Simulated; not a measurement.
## CmIr2: density-of-states calculation (part 2 of 2)

CmIr2 (Fd-3m, 6 atoms in the cell); DFT PBE, spin-orbit coupling, plane waves, PAW; cutoff 420 eV, 8×8×8 k-mesh, Gaussian smearing of 0.05 eV.

Geometry of the input (Å; fractional positions):
```
0.0000  3.8130  3.8130
3.8130  0.0000  3.8130
3.8130  3.8130  0.0000
Cm 0.7500  0.7500  0.7500
Cm 0.5000  0.5000  0.5000
Ir 0.1250  0.1250  0.1250
Ir 0.6250  0.1250  0.1250
Ir 0.1250  0.6250  0.1250
Ir 0.1250  0.1250  0.6250
```

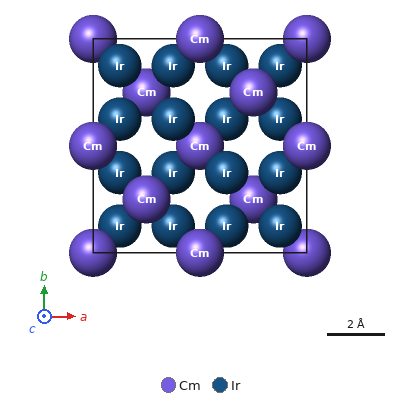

**Figure 1.** The input geometry (spheres-only view of the cell 4 times as large as that of the calculation, set on its symmetry axes, along the c axis). An atom can appear more than once, as a periodic image.

Output, continued:
```
  k-point 1: bands = ["-70.5587", "-70.5495", "-70.5122", "-70.5109", "-70.5108", "-70.5030", "-70.5016", "-70.5016", "-37.4719", "-37.4707", "-37.4657", "-37.4632", "-37.4626", "-37.4597", "-37.3382", "-37.3335", "-29.7813", "-29.6860", "-26.2836", "-26.1703", "-24.3109", "-24.3105", "-24.1194", "-24.1168", "-24.0469", "-24.0408", "-24.0339", "-24.0280", "-23.7415", "-23.7355", "-23.7319", "-23.7273", "-23.6826", "-23.6802", "-23.6684", "-23.6645", "-8.3510", "-8.0917", "-7.4306", "-7.1580", "2.2562", "2.9862", "3.2300", "3.8505", "3.9898", "4.5088", "4.7423", "5.4283", "12.5026", "12.6221", "14.9365", "15.1366", "15.4355", "15.4538", "15.5114", "15.5552", "15.5730", "15.5943", "16.8979", "16.9017", "16.9114", "16.9161", "17.2941", "17.3910", "17.5049", "17.5492", "17.6327", "17.6874", "18.4023", "18.4066", "18.4683", "18.5416", "18.6354", "18.7214", "18.7798", "18.9920", "19.0580", "19.1237", "19.2577", "19.3051", "19.4664", "19.5547", "19.6192", "19.6508", "19.7083", "19.7805", "19.9757", "20.0465", "20.0993", "20.1447", "20.2973", "20.3584", "20.4512", "20.5946", "20.6168", "20.7352", "20.8036", "20.8506", "20.8746", "20.9308", "20.9850", "21.0556", "21.1344", "21.1486", "21.4164", "21.5745", "21.6759", "21.7519", "21.8125", "21.8649", "22.2463", "22.3351", "22.3544", "22.4202", "22.5653", "22.8322", "22.8772", "22.9326", "22.9793", "23.1800", "23.2257", "23.3166", "23.3370", "23.3742", "23.3898", "23.4618"]
  k-point 2: bands = ["-70.5549", "-70.5457", "-70.5160", "-70.5109", "-70.5108", "-70.5067", "-70.5016", "-70.5016", "-37.4712", "-37.4694", "-37.4645", "-37.4628", "-37.4545", "-37.4497", "-37.3485", "-37.3437", "-29.7738", "-29.6938", "-26.2756", "-26.1795", "-24.2842", "-24.2840", "-24.1039", "-24.1006", "-24.0411", "-24.0354", "-24.0029", "-23.9970", "-23.7696", "-23.7616", "-23.7466", "-23.7407", "-23.7239", "-23.7153", "-23.6753", "-23.6696", "-8.3292", "-8.1158", "-7.4072", "-7.1830", "2.3090", "2.8747", "3.3191", "3.8747", "3.9364", "4.4572", "4.8110", "5.3719", "13.0228", "13.1370", "15.2144", "15.4144", "15.6685", "15.7015", "15.7739", "15.7911", "15.8293", "15.8755", "16.9092", "17.0100", "17.0323", "17.0712", "17.0802", "17.1396", "17.4679", "17.4717", "17.6381", "17.6446", "18.3347", "18.3867", "18.4639", "18.5158", "18.6118", "18.6552", "18.7867", "18.9125", "18.9939", "19.0352", "19.0863", "19.1799", "19.2253", "19.2574", "19.3050", "19.3745", "19.5437", "19.5814", "19.6660", "19.7241", "19.7686", "19.8008", "19.8427", "19.8639", "19.8825", "20.0495", "20.2131", "20.3545", "20.4390", "20.5624", "20.7607", "20.8178", "20.8823", "20.9954", "21.2086", "21.2619", "21.4401", "21.5424", "21.7631", "21.8584", "22.0919", "22.1688", "22.3361", "22.4202", "22.4685", "22.5665", "22.6863", "22.8270", "22.9171", "23.0327", "23.0884", "23.1374", "23.1750", "23.2237", "23.3497", "23.3724", "23.3842", "23.4271"]
  k-point 58: bands = ["-70.5355", "-70.5355", "-70.5263", "-70.5263", "-70.5108", "-70.5108", "-70.5016", "-70.5016", "-37.4686", "-37.4686", "-37.4639", "-37.4639", "-37.4015", "-37.4015", "-37.3969", "-37.3969", "-29.7342", "-29.7342", "-26.2291", "-26.2291", "-24.1561", "-24.1561", "-24.1538", "-24.1538", "-23.9078", "-23.9078", "-23.9044", "-23.9044", "-23.8742", "-23.8742", "-23.8717", "-23.8717", "-23.7416", "-23.7416", "-23.7312", "-23.7312", "-8.2246", "-8.2246", "-7.2972", "-7.2972", "2.5930", "2.5930", "3.4609", "3.4609", "4.2939", "4.2939", "5.1126", "5.1126", "15.0094", "15.0094", "15.0972", "15.0972", "16.7497", "16.7497", "16.8534", "16.8534", "17.0105", "17.0105", "17.1365", "17.1365", "17.2506", "17.2506", "17.2949", "17.2949", "17.7859", "17.7859", "17.8572", "17.8572", "17.8987", "17.8987", "17.9169", "17.9169", "18.0124", "18.0124", "18.1694", "18.1694", "18.3010", "18.3010", "18.4796", "18.4796", "18.5513", "18.5513", "18.7459", "18.7459", "19.0239", "19.0239", "19.1060", "19.1060", "19.1304", "19.1304", "19.1714", "19.1714", "19.5490", "19.5490", "19.5937", "19.5937", "19.8253", "19.8253", "20.4219", "20.4219", "20.5480", "20.5480", "20.8375", "20.8375", "20.9704", "20.9704", "21.8874", "21.8874", "21.9303", "21.9303", "22.3263", "22.3263", "22.3971", "22.3971", "22.7085", "22.7085", "22.8316", "22.8316", "23.0813", "23.0813", "23.3312", "23.3312", "23.4668", "23.4668", "23.9712", "23.9712"]
Bands: 128, of which v1, the nominal top of the filled ones, is band 104 counted from 1 (103 counted from 0)
Projection manifold: j_resolved (fully-relativistic pseudo-atomic orbitals)
Initial density: handed on by an earlier stage of this run
Starting moments: Σ|m| = 14 μB on 2 of 6 sites; this step starts from the density that it was given
iter 1 solved again at ethr=3.24e-7 eV; its pass at ethr=3.10e-3 eV (dr2=3.37e-4 eV) is discarded
SCF iter   1: F=—  HF=-80486.418757 eV  |F-HF|=—  |Δ(HF+E_count)|=         —  Δρ=6.16e-6  dr2=4.87e-8  dr2_m=5.68e-9  ethr=3.24e-7  |M|=1.32e1 ∫|m|=1.34e1 μB  |m|>n=0.0e0 m-floor=0.0e0 τ_xc=2.1e-2 mc-row=0.0e0  β_m=0.30  ⟨swp⟩=3.4  Hψ=49870  notcnv=0
eigensolver tolerance schedule: the retry pair's looser diagonalisation over-reported the residual by 6906.07 of it (diagonalisation noise at 2.59 of the residual, at the tolerance the schedule requests for it); recorded, not acted on — ethr = c·dr2/N_el stays at c = 1.0e-1
preconditioner: auto → Kerker (q_TF=auto, 2.699 Å⁻¹)  [metal: Δε(μ)=0.017 eV  Ē_g=6.998 eV  σ=0.050 eV  W_gap=0.19  n_scr=26 (ndim 8)  ℏωp=28.6 eV  f_vac=0.000  D(μ)=4.80/eV (n_scr^D=50)]
spin=Noncollinear: Kerker preconditioning applied to the charge; magnetization (m_x, m_y, m_z) channels mix plain (no charge-response kernel on spin).
SCF iter   2: F=—  HF=-80486.418596 eV  |F-HF|=—  |Δ(HF+E_count)|=   1.60e-4  Δρ=4.36e-6  dr2=1.84e-8  dr2_m=2.73e-9  ethr=4.69e-11  |M|=1.32e1 ∫|m|=1.34e1 μB  |m|>n=0.0e0 m-floor=0.0e0 τ_xc=2.1e-2 mc-row=0.0e0  β_m=0.54  ⟨swp⟩=11.5  Hψ=47465  notcnv=0
SCF iter   3: F=-80486.418597 eV  HF=-80486.418597 eV  |F-HF|=7.03e-9  |Δ(HF+E_count)|=   2.15e-8  Δρ=3.34e-6  dr2=1.15e-8  dr2_m=9.64e-10  ethr=1.77e-11  |M|=1.32e1 ∫|m|=1.34e1 μB  |m|>n=0.0e0 m-floor=0.0e0 τ_xc=2.1e-2 mc-row=0.0e0  ⟨swp⟩=5.0  Hψ=39194  notcnv=0
SCF 2 converged in 3 iterations: F = -80486.418597 eV  dr2 = 1.15e-8
SCF converged after 15 iterations (12 of them on 126 bands)
Magnetization: |M| = 13.1980 μB,  M = (-0.0000, -0.0000, +13.1980) μB
Absolute magnetization: 13.4312 μB (∫|m|, with the PAW one-centre terms)
  site 0: m = (+0.0000, +0.0000, +6.3919) μB, |m| = 6.3919 μB  (R = 1.30 Å)
  site 1: m = (+0.0000, +0.0000, +6.3919) μB, |m| = 6.3919 μB  (R = 1.30 Å)
  site 2: m = (-0.0019, -0.0019, -0.0221) μB, |m| = 0.0223 μB  (R = 1.11 Å)
  site 3: m = (+0.0019, -0.0019, -0.0221) μB, |m| = 0.0223 μB  (R = 1.11 Å)
  site 4: m = (-0.0019, +0.0019, -0.0221) μB, |m| = 0.0223 μB  (R = 1.11 Å)
  site 5: m = (+0.0019, +0.0019, -0.0221) μB, |m| = 0.0223 μB  (R = 1.11 Å)
Free energy (F): -80486.418597 eV
Harris-Foulkes:  -80486.418597 eV  (|F-HF|=7.03e-9)
Internal energy: -80486.412596 eV  (E = F + TS)
E sigma→0 (E₀):  -80486.415596 eV
Entropy (-TS):   -0.006000 eV (-1.000 meV/atom)
Fermi energy:    21.234199 eV
--- Per-component energies (eV) ---
  E_band       = -332.293940
  E_kinetic    = 3205.747717
  E_local      = -8097.194526  (includes V_loc(G=0)·N_el)
  E_nonlocal   = 1802.366272
  E_hartree    = 3102.923316
  E_xc         = -1424.241505
  E_vxc        = -1586.102953  (∫ρ·V_xc dr)
  E_paw        = -65014.698790  (= ΣΔE_a)
  E_vpaw       = -1862.954103  (= ΣTr[D̂ρ^β])
  E_aug_tail   = 0.000278  (compensation charges beyond the density's cutoff)
  E_ewald      = -14061.315357
  E_smearing   = -0.006000  (= −TS)
  E_closure    = 0.000000  (closes the sum)
  Σ components = -80486.418597   (vs F -80486.418597, Δ=0.00e0)
--- Forces (eV/Å), atoms counted from 1 ---
  atom   1  Cm    -0.00000000     0.00000000     0.00000000
  atom   2  Cm    -0.00000000    -0.00000000     0.00000000
  atom   3  Ir     0.00000000     0.00000000     0.00000000
  atom   4  Ir     0.00000000    -0.00000000     0.00000000
  atom   5  Ir     0.00000000    -0.00000000    -0.00000000
  atom   6  Ir     0.00000000     0.00000000     0.00000000
  max |Σ_I F_I| component: 1.15e-17 eV/Å
--- Stress (GPa, compression-positive) ---
       -0.934952       0.000000      -0.000000
        0.000000      -0.934952       0.000000
        0.000000       0.000000      -0.919641
  P = ⅓ Tr σ = -0.9298 GPa (-9.298 kbar)
--- Band table (eV; the first three rows and the last of 59) ---
  k-point 0: bands = ["-70.5601", "-70.5509", "-70.5109", "-70.5109", "-70.5108", "-70.5016", "-70.5016", "-70.5016", "-37.4726", "-37.4724", "-37.4670", "-37.4640", "-37.4637", "-37.4623", "-37.3345", "-37.3297", "-29.7841", "-29.6832", "-26.2866", "-26.1670", "-24.3222", "-24.3217", "-24.1242", "-24.1216", "-24.0504", "-24.0451", "-24.0419", "-24.0369", "-23.7341", "-23.7308", "-23.7278", "-23.7245", "-23.6665", "-23.6637", "-23.6624", "-23.6602", "-8.3592", "-8.0828", "-7.4395", "-7.1487", "2.2354", "3.0552", "3.1708", "3.8261", "4.0269", "4.5274", "4.7156", "5.4561", "12.3095", "12.4279", "14.8050", "14.9973", "15.3466", "15.3642", "15.4304", "15.4692", "15.4899", "15.5055", "16.8605", "16.8610", "16.8614", "16.8628", "17.3802", "17.4216", "17.5801", "17.6575", "17.6975", "17.7480", "18.4114", "18.4177", "18.4685", "18.5323", "18.6445", "18.7404", "18.7697", "19.0199", "19.0646", "19.1070", "19.2589", "19.3127", "19.4798", "19.6450", "19.7893", "19.9273", "19.9560", "19.9941", "20.1236", "20.1272", "20.2137", "20.2628", "20.3819", "20.4229", "20.4434", "20.6526", "20.7324", "20.7543", "20.8030", "20.9036", "20.9276", "20.9316", "20.9531", "21.0009", "21.0185", "21.0680", "21.5875", "21.6867", "21.8937", "21.9050", "22.0599", "22.1506", "22.2390", "22.3210", "22.3747", "22.4151", "22.5127", "22.8455", "22.8665", "22.9002", "22.9685", "23.1107", "23.1201", "23.3037", "23.3273", "23.3504", "23.4388", "23.4541", "23.4627", "23.4687"]
  k-point 1: bands = ["-70.5587", "-70.5495", "-70.5123", "-70.5109", "-70.5108", "-70.5030", "-70.5016", "-70.5016", "-37.4719", "-37.4708", "-37.4657", "-37.4632", "-37.4626", "-37.4597", "-37.3383", "-37.3335", "-29.7814", "-29.6861", "-26.2837", "-26.1704", "-24.3110", "-24.3105", "-24.1194", "-24.1169", "-24.0469", "-24.0408", "-24.0339", "-24.0280", "-23.7415", "-23.7355", "-23.7319", "-23.7274", "-23.6826", "-23.6802", "-23.6684", "-23.6645", "-8.3511", "-8.0918", "-7.4307", "-7.1581", "2.2561", "2.9862", "3.2300", "3.8505", "3.9897", "4.5088", "4.7422", "5.4283", "12.5026", "12.6221", "14.9365", "15.1366", "15.4355", "15.4538", "15.5114", "15.5552", "15.5730", "15.5942", "16.8979", "16.9017", "16.9114", "16.9161", "17.2941", "17.3909", "17.5049", "17.5492", "17.6327", "17.6874", "18.4022", "18.4064", "18.4681", "18.5415", "18.6353", "18.7212", "18.7796", "18.9919", "19.0578", "19.1235", "19.2576", "19.3050", "19.4663", "19.5546", "19.6191", "19.6508", "19.7082", "19.7804", "19.9756", "20.0465", "20.0993", "20.1447", "20.2973", "20.3584", "20.4511", "20.5945", "20.6167", "20.7352", "20.8036", "20.8505", "20.8746", "20.9308", "20.9850", "21.0556", "21.1344", "21.1486", "21.4164", "21.5745", "21.6758", "21.7519", "21.8125", "21.8648", "22.2462", "22.3349", "22.3542", "22.4200", "22.5651", "22.8320", "22.8771", "22.9324", "22.9791", "23.1800", "23.2256", "23.3164", "23.3368", "23.3741", "23.3896", "23.4618", "23.4794", "23.5244"]
  k-point 2: bands = ["-70.5549", "-70.5457", "-70.5160", "-70.5109", "-70.5109", "-70.5068", "-70.5016", "-70.5016", "-37.4712", "-37.4694", "-37.4646", "-37.4629", "-37.4545", "-37.4498", "-37.3485", "-37.3438", "-29.7739", "-29.6939", "-26.2757", "-26.1796", "-24.2842", "-24.2840", "-24.1039", "-24.1006", "-24.0412", "-24.0355", "-24.0030", "-23.9970", "-23.7697", "-23.7616", "-23.7466", "-23.7407", "-23.7239", "-23.7154", "-23.6754", "-23.6696", "-8.3293", "-8.1159", "-7.4073", "-7.1831", "2.3089", "2.8747", "3.3191", "3.8747", "3.9363", "4.4571", "4.8110", "5.3719", "13.0228", "13.1370", "15.2144", "15.4144", "15.6685", "15.7015", "15.7739", "15.7911", "15.8293", "15.8755", "16.9092", "17.0100", "17.0323", "17.0711", "17.0802", "17.1396", "17.4679", "17.4717", "17.6381", "17.6446", "18.3346", "18.3865", "18.4638", "18.5157", "18.6116", "18.6551", "18.7866", "18.9124", "18.9939", "19.0351", "19.0862", "19.1798", "19.2252", "19.2572", "19.3050", "19.3744", "19.5437", "19.5813", "19.6659", "19.7240", "19.7686", "19.8008", "19.8427", "19.8639", "19.8825", "20.0494", "20.2131", "20.3545", "20.4389", "20.5623", "20.7607", "20.8177", "20.8823", "20.9954", "21.2086", "21.2619", "21.4401", "21.5424", "21.7630", "21.8583", "22.0918", "22.1688", "22.3360", "22.4200", "22.4684", "22.5663", "22.6861", "22.8268", "22.9169", "23.0325", "23.0883", "23.1373", "23.1749", "23.2236", "23.3496", "23.3724", "23.3841", "23.4270", "23.5510", "23.6509"]
  k-point 58: bands = ["-70.5355", "-70.5355", "-70.5263", "-70.5263", "-70.5108", "-70.5108", "-70.5016", "-70.5016", "-37.4686", "-37.4686", "-37.4640", "-37.4640", "-37.4015", "-37.4015", "-37.3969", "-37.3969", "-29.7344", "-29.7344", "-26.2292", "-26.2292", "-24.1561", "-24.1561", "-24.1538", "-24.1538", "-23.9079", "-23.9079", "-23.9044", "-23.9044", "-23.8742", "-23.8742", "-23.8718", "-23.8718", "-23.7416", "-23.7416", "-23.7312", "-23.7312", "-8.2247", "-8.2247", "-7.2973", "-7.2973", "2.5929", "2.5929", "3.4608", "3.4608", "4.2939", "4.2939", "5.1125", "5.1125", "15.0094", "15.0094", "15.0972", "15.0972", "16.7497", "16.7497", "16.8534", "16.8534", "17.0105", "17.0105", "17.1365", "17.1365", "17.2506", "17.2506", "17.2948", "17.2948", "17.7859", "17.7859", "17.8572", "17.8572", "17.8987", "17.8987", "17.9168", "17.9168", "18.0123", "18.0123", "18.1694", "18.1694", "18.3009", "18.3009", "18.4796", "18.4796", "18.5512", "18.5512", "18.7457", "18.7457", "19.0238", "19.0238", "19.1059", "19.1059", "19.1303", "19.1303", "19.1713", "19.1713", "19.5489", "19.5489", "19.5935", "19.5935", "19.8252", "19.8252", "20.4218", "20.4218", "20.5479", "20.5479", "20.8375", "20.8375", "20.9704", "20.9704", "21.8874", "21.8874", "21.9303", "21.9303", "22.3261", "22.3261", "22.3970", "22.3970", "22.7083", "22.7083", "22.8315", "22.8315", "23.0811", "23.0811", "23.3310", "23.3310", "23.4667", "23.4667", "23.9712", "23.9712", "24.9803", "24.9803"]
--- Löwdin populations: 6 sites ---
  site symbol       q [e]
     0     Cm     18.3025
     1     Cm     18.3025
     2     Ir     16.6811
     3     Ir     16.6811
     4     Ir     16.6811
     5     Ir     16.6811
  spilling = 0.006447 (of n_electrons = 104.000000)
--- Occupation matrices: 2 shells (Löwdin-built; ε = 2.00e-2, provisional) ---
  Cm0 f_5F: site group Td (-43m)
  Cm0 f_5F spinor Tr n = 7.1690  λ = 0.017 0.029 0.034 0.039 0.040 0.043 0.057 0.980 0.983 0.987 0.987 0.990 0.990 0.991  [7× xz2 0.14 (T1 0.43) G3/2(0.55) | 7× x(x2-3y2) 0.14 (T2 0.43) G3/2(0.59)]
  Cm1 f_5F: site group Td (-43m)
  Cm1 f_5F spinor Tr n = 7.1690  λ = 0.017 0.029 0.034 0.039 0.040 0.043 0.057 0.980 0.983 0.987 0.987 0.990 0.990 0.991  [7× xz2 0.14 (T1 0.43) G3/2(0.55) | 7× x(x2-3y2) 0.14 (T2 0.43) G3/2(0.59)]
  Tr n, λ and their labels are of the run-group-symmetrised matrices; stabiliser: 16 of 96 elements of G0×{1,Θ} (closed), max defect 3.8e-15 at τ = 4.2e-3
```

Summary:

```tsv
quantity	value
outcome	converged
space group (tolerance 0.01 Å)	Fd-3m (227)
electrons treated	104
free energy	−80486.4186 eV
Fermi energy	21.234 eV
gap on the k-point mesh	none (metallic)
net moment of the cell	13.20 μB
integrated absolute moment	13.43 μB
pressure	−0.93 GPa
largest force (length of the vector)	under 0.001 eV/Å
hardware	4 threads of Arm Neoverse V2, 24 GiB of memory available, shared host
wall time	3.4 min (CPU time 14 min)
peak memory	2.3 GiB
```

Notes:

The electronic state found may not be the lowest one. The program warns: the SCF threshold is looser than advised for the printed stress.
